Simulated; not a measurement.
## AlNH6O: molecular dynamics (part 1 of 3)

- system: AlNH6O
- method: RKS PBE-D4/cc-pVDZ

It belongs to a series of runs on one base structure; here: dynamics from the highest image of the converged band. Figures and captions count atoms from 1; the log counts them from 0 in places.

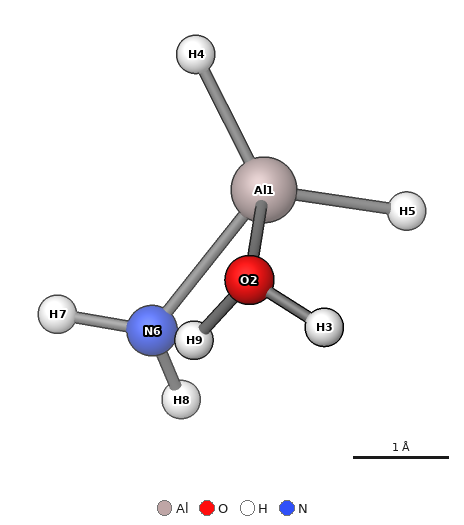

Fig. 1: The starting structure (ball-and-stick view, seen at a tilt; atoms are numbered from 1 in the order of the input). Sticks mark near contacts. Bond lengths as drawn: Al–H 1.60 to 1.61 Å, Al–N 1.93 Å, Al–O 2.01 Å, H–N 1.03 Å and H–O 0.98 to 1.11 Å.

**The input**
```yaml
crystal:
  periodic: [false, false, false]
  atoms:
    - { symbol: Al, position_ang: [0.092071, 0.342225, 0.015933] }
    - { symbol: O, position_ang: [-0.155947, -0.040905, 1.968799] }
    - { symbol: H, position_ang: [-1.049904, -0.323877, 2.247026] }
    - { symbol: H, position_ang: [1.520143, -0.23608, -0.426333] }
    - { symbol: H, position_ang: [-1.301392, 0.010311, -0.71973] }
    - { symbol: "N", position_ang: [0.127781, 2.100198, 0.820125] }
    - { symbol: H, position_ang: [1.010321, 2.627577, 0.863245] }
    - { symbol: H, position_ang: [-0.613005, 2.77597, 0.590877] }
    - { symbol: H, position_ang: [-0.132669, 1.070079, 1.909355] }
basis:
  gaussian: { orbitals: cc-pVDZ }
hamiltonian:
  xc: pbe
  dispersion: d4
md:
  timestep: 0.5
  n_steps: 200
  ensemble: nve
  temperature: 100.0
  initial_velocities: maxwell_boltzmann
  seed: 8815
```

Run as:
```bash
dft run input.yaml --threads 1 --pin off --max-ram 2048MiB --backend cpu --events-out ev --progress --plain --runs-dir out
```

**The program's output**
```
Engine: dft, x86_64-unknown-linux-gnu
Functional definition: PBE
  parameter kappa = 0.804
  parameter beta = 0.06672455060314922
  exchange = pbe_x(kappa = kappa, mu = beta*pi^2/3)
  correlation = pbe_c(beta = beta)
934 factors; their error is unknown
mean field evaluation 1: about -10214.5883 eV, gradient 7.3e1 eV
mean field evaluation 2: about -10176.9386 eV, gradient 1.4e2 eV
mean field evaluation 4: about -10224.7482 eV, gradient 8.9e0 eV
mean field evaluation 8: about -10224.9079 eV, gradient 2.8e-1 eV
mean field evaluation 16: about -10224.8650 eV, gradient 4.8e-5 eV
mean field -10224.86499309 eV, -375.7568578337 hartree, gradient 4.8e-5 eV, S^2 0.000000; 0 other end points of the search recorded, 0 dependent functions left out
the calculation of the forces begins
reference -10224.86503623 eV, -375.7568594189 hartree; 17, 17 occupied and 59, 59 virtual orbitals, 934 factors
md step     0: t =     0.00 fs  T =   100.0 K  F+E_penalty+E_count = -10224.98798148 eV  E_kin = 0.090482 eV  conserved = -10224.89749948 eV  (25 SCF iters)
these checks for a lower state are left out or cut short: starts, cluster_reference, orbital_swaps, neighbouring_geometries, increment
934 factors; their error is unknown
mean field -10224.86275150 eV, -375.7567754567 hartree, gradient 7.5e-6 eV, S^2 0.000000; 0 other end points of the search recorded, 0 dependent functions left out
the calculation of the forces begins
reference -10224.86279467 eV, -375.7567770431 hartree; 17, 17 occupied and 59, 59 virtual orbitals, 934 factors
md step     1: t =     0.50 fs  T =    97.5 K  F+E_penalty+E_count = -10224.98565392 eV  E_kin = 0.088217 eV  conserved = -10224.89743713 eV  (30 SCF iters)
[... from here on the SCF iterations and repeated set-up lines of each step are left out, up to the last step ...]
md step     2: t =     1.00 fs  T =    91.0 K  F+E_penalty+E_count = -10224.97966602 eV  E_kin = 0.082360 eV  conserved = -10224.89730596 eV  (29 SCF iters)
md step     3: t =     1.50 fs  T =    82.7 K  F+E_penalty+E_count = -10224.97202874 eV  E_kin = 0.074869 eV  conserved = -10224.89715978 eV  (29 SCF iters)
md step     4: t =     2.00 fs  T =    75.1 K  F+E_penalty+E_count = -10224.96501604 eV  E_kin = 0.067967 eV  conserved = -10224.89704944 eV  (29 SCF iters)
md step     5: t =     2.50 fs  T =    70.0 K  F+E_penalty+E_count = -10224.96035652 eV  E_kin = 0.063348 eV  conserved = -10224.89700880 eV  (22 SCF iters)
md step     6: t =     3.00 fs  T =    68.1 K  F+E_penalty+E_count = -10224.95869086 eV  E_kin = 0.061644 eV  conserved = -10224.89704735 eV  (22 SCF iters)
md step     7: t =     3.50 fs  T =    68.8 K  F+E_penalty+E_count = -10224.95941696 eV  E_kin = 0.062268 eV  conserved = -10224.89714924 eV  (29 SCF iters)
md step     8: t =     4.00 fs  T =    70.4 K  F+E_penalty+E_count = -10224.96094621 eV  E_kin = 0.063670 eV  conserved = -10224.89727637 eV  (29 SCF iters)
md step     9: t =     4.50 fs  T =    70.7 K  F+E_penalty+E_count = -10224.96131332 eV  E_kin = 0.063936 eV  conserved = -10224.89737769 eV  (29 SCF iters)
md step    10: t =     5.00 fs  T =    68.1 K  F+E_penalty+E_count = -10224.95898161 eV  E_kin = 0.061576 eV  conserved = -10224.89740582 eV  (29 SCF iters)
md step    11: t =     5.50 fs  T =    62.1 K  F+E_penalty+E_count = -10224.95357158 eV  E_kin = 0.056232 eV  conserved = -10224.89733939 eV  (29 SCF iters)
md step    12: t =     6.00 fs  T =    54.1 K  F+E_penalty+E_count = -10224.94617013 eV  E_kin = 0.048970 eV  conserved = -10224.89720025 eV  (29 SCF iters)
md step    13: t =     6.50 fs  T =    46.3 K  F+E_penalty+E_count = -10224.93896603 eV  E_kin = 0.041914 eV  conserved = -10224.89705217 eV  (29 SCF iters)
md step    14: t =     7.00 fs  T =    41.2 K  F+E_penalty+E_count = -10224.93425783 eV  E_kin = 0.037286 eV  conserved = -10224.89697140 eV  (22 SCF iters)
md step    15: t =     7.50 fs  T =    40.1 K  F+E_penalty+E_count = -10224.93329019 eV  E_kin = 0.036288 eV  conserved = -10224.89700259 eV  (21 SCF iters)
md step    16: t =     8.00 fs  T =    42.5 K  F+E_penalty+E_count = -10224.93558076 eV  E_kin = 0.038451 eV  conserved = -10224.89712951 eV  (22 SCF iters)
md step    17: t =     8.50 fs  T =    46.3 K  F+E_penalty+E_count = -10224.93916399 eV  E_kin = 0.041878 eV  conserved = -10224.89728584 eV  (29 SCF iters)
md step    18: t =     9.00 fs  T =    48.9 K  F+E_penalty+E_count = -10224.94160196 eV  E_kin = 0.044207 eV  conserved = -10224.89739478 eV  (26 SCF iters)
md step    19: t =     9.50 fs  T =    48.4 K  F+E_penalty+E_count = -10224.94115958 eV  E_kin = 0.043748 eV  conserved = -10224.89741121 eV  (29 SCF iters)
md step    20: t =    10.00 fs  T =    44.4 K  F+E_penalty+E_count = -10224.93751998 eV  E_kin = 0.040183 eV  conserved = -10224.89733672 eV  (29 SCF iters)
md step    21: t =    10.50 fs  T =    38.2 K  F+E_penalty+E_count = -10224.93178656 eV  E_kin = 0.034577 eV  conserved = -10224.89720922 eV  (29 SCF iters)
md step    22: t =    11.00 fs  T =    31.9 K  F+E_penalty+E_count = -10224.92591397 eV  E_kin = 0.028834 eV  conserved = -10224.89708000 eV  (29 SCF iters)
md step    23: t =    11.50 fs  T =    27.5 K  F+E_penalty+E_count = -10224.92190952 eV  E_kin = 0.024916 eV  conserved = -10224.89699362 eV  (29 SCF iters)
md step    24: t =    12.00 fs  T =    26.7 K  F+E_penalty+E_count = -10224.92112553 eV  E_kin = 0.024150 eV  conserved = -10224.89697586 eV  (29 SCF iters)
md step    25: t =    12.50 fs  T =    29.6 K  F+E_penalty+E_count = -10224.92384392 eV  E_kin = 0.026815 eV  conserved = -10224.89702933 eV  (29 SCF iters)
md step    26: t =    13.00 fs  T =    35.5 K  F+E_penalty+E_count = -10224.92923158 eV  E_kin = 0.032097 eV  conserved = -10224.89713462 eV  (29 SCF iters)
md step    27: t =    13.50 fs  T =    42.4 K  F+E_penalty+E_count = -10224.93565198 eV  E_kin = 0.038396 eV  conserved = -10224.89725556 eV  (29 SCF iters)
md step    28: t =    14.00 fs  T =    48.5 K  F+E_penalty+E_count = -10224.94124152 eV  E_kin = 0.043892 eV  conserved = -10224.89734974 eV  (29 SCF iters)
md step    29: t =    14.50 fs  T =    52.2 K  F+E_penalty+E_count = -10224.94458007 eV  E_kin = 0.047197 eV  conserved = -10224.89738278 eV  (29 SCF iters)
md step    30: t =    15.00 fs  T =    52.9 K  F+E_penalty+E_count = -10224.94522146 eV  E_kin = 0.047877 eV  conserved = -10224.89734407 eV  (29 SCF iters)
md step    31: t =    15.50 fs  T =    51.5 K  F+E_penalty+E_count = -10224.94384510 eV  E_kin = 0.046590 eV  conserved = -10224.89725504 eV  (28 SCF iters)
md step    32: t =    16.00 fs  T =    49.4 K  F+E_penalty+E_count = -10224.94190539 eV  E_kin = 0.044742 eV  conserved = -10224.89716360 eV  (27 SCF iters)
md step    33: t =    16.50 fs  T =    48.4 K  F+E_penalty+E_count = -10224.94088514 eV  E_kin = 0.043764 eV  conserved = -10224.89712075 eV  (28 SCF iters)
md step    34: t =    17.00 fs  T =    49.0 K  F+E_penalty+E_count = -10224.94151341 eV  E_kin = 0.044363 eV  conserved = -10224.89715069 eV  (28 SCF iters)
md step    35: t =    17.50 fs  T =    51.0 K  F+E_penalty+E_count = -10224.94339731 eV  E_kin = 0.046163 eV  conserved = -10224.89723388 eV  (28 SCF iters)
md step    36: t =    18.00 fs  T =    53.0 K  F+E_penalty+E_count = -10224.94531458 eV  E_kin = 0.047996 eV  conserved = -10224.89731813 eV  (28 SCF iters)
md step    37: t =    18.50 fs  T =    53.8 K  F+E_penalty+E_count = -10224.94599863 eV  E_kin = 0.048647 eV  conserved = -10224.89735212 eV  (25 SCF iters)
md step    38: t =    19.00 fs  T =    52.6 K  F+E_penalty+E_count = -10224.94491884 eV  E_kin = 0.047602 eV  conserved = -10224.89731665 eV  (28 SCF iters)
md step    39: t =    19.50 fs  T =    50.1 K  F+E_penalty+E_count = -10224.94258550 eV  E_kin = 0.045352 eV  conserved = -10224.89723311 eV  (28 SCF iters)
md step    40: t =    20.00 fs  T =    47.6 K  F+E_penalty+E_count = -10224.94024824 eV  E_kin = 0.043103 eV  conserved = -10224.89714559 eV  (28 SCF iters)
md step    41: t =    20.50 fs  T =    46.6 K  F+E_penalty+E_count = -10224.93923536 eV  E_kin = 0.042140 eV  conserved = -10224.89709505 eV  (28 SCF iters)
md step    42: t =    21.00 fs  T =    47.8 K  F+E_penalty+E_count = -10224.94032410 eV  E_kin = 0.043223 eV  conserved = -10224.89710077 eV  (28 SCF iters)
md step    43: t =    21.50 fs  T =    51.1 K  F+E_penalty+E_count = -10224.94342719 eV  E_kin = 0.046270 eV  conserved = -10224.89715728 eV  (28 SCF iters)
md step    44: t =    22.00 fs  T =    55.7 K  F+E_penalty+E_count = -10224.94766119 eV  E_kin = 0.050419 eV  conserved = -10224.89724178 eV  (28 SCF iters)
md step    45: t =    22.50 fs  T =    60.1 K  F+E_penalty+E_count = -10224.95169494 eV  E_kin = 0.054370 eV  conserved = -10224.89732479 eV  (28 SCF iters)
md step    46: t =    23.00 fs  T =    62.8 K  F+E_penalty+E_count = -10224.95421452 eV  E_kin = 0.056835 eV  conserved = -10224.89737980 eV  (28 SCF iters)
md step    47: t =    23.50 fs  T =    63.0 K  F+E_penalty+E_count = -10224.95435241 eV  E_kin = 0.056964 eV  conserved = -10224.89738890 eV  (28 SCF iters)
md step    48: t =    24.00 fs  T =    60.4 K  F+E_penalty+E_count = -10224.95197359 eV  E_kin = 0.054626 eV  conserved = -10224.89734778 eV  (28 SCF iters)
md step    49: t =    24.50 fs  T =    55.8 K  F+E_penalty+E_count = -10224.94774933 eV  E_kin = 0.050484 eV  conserved = -10224.89726540 eV  (28 SCF iters)
md step    50: t =    25.00 fs  T =    50.7 K  F+E_penalty+E_count = -10224.94300640 eV  E_kin = 0.045843 eV  conserved = -10224.89716355 eV  (28 SCF iters)
md step    51: t =    25.50 fs  T =    46.7 K  F+E_penalty+E_count = -10224.93937071 eV  E_kin = 0.042297 eV  conserved = -10224.89707354 eV  (28 SCF iters)
md step    52: t =    26.00 fs  T =    45.6 K  F+E_penalty+E_count = -10224.93826367 eV  E_kin = 0.041234 eV  conserved = -10224.89702948 eV  (28 SCF iters)
md step    53: t =    26.50 fs  T =    47.9 K  F+E_penalty+E_count = -10224.94036995 eV  E_kin = 0.043316 eV  conserved = -10224.89705434 eV  (28 SCF iters)
md step    54: t =    27.00 fs  T =    53.2 K  F+E_penalty+E_count = -10224.94528737 eV  E_kin = 0.048141 eV  conserved = -10224.89714613 eV  (28 SCF iters)
md step    55: t =    27.50 fs  T =    60.0 K  F+E_penalty+E_count = -10224.95157477 eV  E_kin = 0.054302 eV  conserved = -10224.89727272 eV  (25 SCF iters)
md step    56: t =    28.00 fs  T =    66.2 K  F+E_penalty+E_count = -10224.95725365 eV  E_kin = 0.059868 eV  conserved = -10224.89738605 eV  (28 SCF iters)
md step    57: t =    28.50 fs  T =    69.7 K  F+E_penalty+E_count = -10224.96054916 eV  E_kin = 0.063103 eV  conserved = -10224.89744586 eV  (28 SCF iters)
md step    58: t =    29.00 fs  T =    69.7 K  F+E_penalty+E_count = -10224.96051634 eV  E_kin = 0.063080 eV  conserved = -10224.89743623 eV  (28 SCF iters)
md step    59: t =    29.50 fs  T =    66.2 K  F+E_penalty+E_count = -10224.95729572 eV  E_kin = 0.059928 eV  conserved = -10224.89736730 eV  (27 SCF iters)
md step    60: t =    30.00 fs  T =    60.5 K  F+E_penalty+E_count = -10224.95196294 eV  E_kin = 0.054697 eV  conserved = -10224.89726642 eV  (28 SCF iters)
md step    61: t =    30.50 fs  T =    54.1 K  F+E_penalty+E_count = -10224.94610424 eV  E_kin = 0.048938 eV  conserved = -10224.89716630 eV  (28 SCF iters)
md step    62: t =    31.00 fs  T =    48.9 K  F+E_penalty+E_count = -10224.94129966 eV  E_kin = 0.044204 eV  conserved = -10224.89709565 eV  (28 SCF iters)
md step    63: t =    31.50 fs  T =    46.0 K  F+E_penalty+E_count = -10224.93866994 eV  E_kin = 0.041598 eV  conserved = -10224.89707198 eV  (28 SCF iters)
md step    64: t =    32.00 fs  T =    45.9 K  F+E_penalty+E_count = -10224.93860183 eV  E_kin = 0.041504 eV  conserved = -10224.89709766 eV  (28 SCF iters)
md step    65: t =    32.50 fs  T =    48.1 K  F+E_penalty+E_count = -10224.94070887 eV  E_kin = 0.043547 eV  conserved = -10224.89716139 eV  (28 SCF iters)
md step    66: t =    33.00 fs  T =    51.7 K  F+E_penalty+E_count = -10224.94400774 eV  E_kin = 0.046765 eV  conserved = -10224.89724300 eV  (28 SCF iters)
md step    67: t =    33.50 fs  T =    55.2 K  F+E_penalty+E_count = -10224.94723217 eV  E_kin = 0.049913 eV  conserved = -10224.89731941 eV  (28 SCF iters)
md step    68: t =    34.00 fs  T =    57.3 K  F+E_penalty+E_count = -10224.94919821 eV  E_kin = 0.051830 eV  conserved = -10224.89736775 eV  (28 SCF iters)
md step    69: t =    34.50 fs  T =    57.2 K  F+E_penalty+E_count = -10224.94915914 eV  E_kin = 0.051788 eV  conserved = -10224.89737093 eV  (28 SCF iters)
md step    70: t =    35.00 fs  T =    55.0 K  F+E_penalty+E_count = -10224.94706212 eV  E_kin = 0.049735 eV  conserved = -10224.89732698 eV  (28 SCF iters)
md step    71: t =    35.50 fs  T =    51.2 K  F+E_penalty+E_count = -10224.94356775 eV  E_kin = 0.046312 eV  conserved = -10224.89725574 eV  (28 SCF iters)
md step    72: t =    36.00 fs  T =    47.0 K  F+E_penalty+E_count = -10224.93974550 eV  E_kin = 0.042554 eV  conserved = -10224.89719115 eV  (28 SCF iters)
md step    73: t =    36.50 fs  T =    43.6 K  F+E_penalty+E_count = -10224.93656766 eV  E_kin = 0.039408 eV  conserved = -10224.89715957 eV  (26 SCF iters)
md step    74: t =    37.00 fs  T =    41.3 K  F+E_penalty+E_count = -10224.93451501 eV  E_kin = 0.037352 eV  conserved = -10224.89716296 eV  (28 SCF iters)
md step    75: t =    37.50 fs  T =    40.2 K  F+E_penalty+E_count = -10224.93354048 eV  E_kin = 0.036359 eV  conserved = -10224.89718170 eV  (28 SCF iters)
md step    76: t =    38.00 fs  T =    40.0 K  F+E_penalty+E_count = -10224.93335099 eV  E_kin = 0.036157 eV  conserved = -10224.89719366 eV  (28 SCF iters)
md step    77: t =    38.50 fs  T =    40.4 K  F+E_penalty+E_count = -10224.93373572 eV  E_kin = 0.036545 eV  conserved = -10224.89719047 eV  (28 SCF iters)
md step    78: t =    39.00 fs  T =    41.5 K  F+E_penalty+E_count = -10224.93469992 eV  E_kin = 0.037520 eV  conserved = -10224.89717972 eV  (28 SCF iters)
md step    79: t =    39.50 fs  T =    43.3 K  F+E_penalty+E_count = -10224.93636669 eV  E_kin = 0.039192 eV  conserved = -10224.89717482 eV  (28 SCF iters)
md step    80: t =    40.00 fs  T =    46.0 K  F+E_penalty+E_count = -10224.93878516 eV  E_kin = 0.041601 eV  conserved = -10224.89718409 eV  (27 SCF iters)
md step    81: t =    40.50 fs  T =    49.3 K  F+E_penalty+E_count = -10224.94180704 eV  E_kin = 0.044601 eV  conserved = -10224.89720620 eV  (28 SCF iters)
md step    82: t =    41.00 fs  T =    52.9 K  F+E_penalty+E_count = -10224.94510219 eV  E_kin = 0.047869 eV  conserved = -10224.89723361 eV  (28 SCF iters)
md step    83: t =    41.50 fs  T =    56.4 K  F+E_penalty+E_count = -10224.94826782 eV  E_kin = 0.051008 eV  conserved = -10224.89725951 eV  (28 SCF iters)
md step    84: t =    42.00 fs  T =    59.3 K  F+E_penalty+E_count = -10224.95092888 eV  E_kin = 0.053647 eV  conserved = -10224.89728197 eV  (28 SCF iters)
md step    85: t =    42.50 fs  T =    61.3 K  F+E_penalty+E_count = -10224.95276751 eV  E_kin = 0.055465 eV  conserved = -10224.89730203 eV  (28 SCF iters)
md step    86: t =    43.00 fs  T =    62.1 K  F+E_penalty+E_count = -10224.95351991 eV  E_kin = 0.056205 eV  conserved = -10224.89731517 eV  (28 SCF iters)
md step    87: t =    43.50 fs  T =    61.6 K  F+E_penalty+E_count = -10224.95305259 eV  E_kin = 0.055745 eV  conserved = -10224.89730783 eV  (28 SCF iters)
md step    88: t =    44.00 fs  T =    60.0 K  F+E_penalty+E_count = -10224.95155835 eV  E_kin = 0.054291 eV  conserved = -10224.89726718 eV  (28 SCF iters)
md step    89: t =    44.50 fs  T =    58.1 K  F+E_penalty+E_count = -10224.94973106 eV  E_kin = 0.052533 eV  conserved = -10224.89719792 eV  (28 SCF iters)
```

Cost: the PBE-D4/cc-pVDZ dynamics run behind this (9 atoms in its input) needed 7.3 min of wall time on one thread of AMD EPYC 7R43 (Zen 3), with a peak memory of 0.12 GiB. The host was shared with other jobs. The program was a development build.
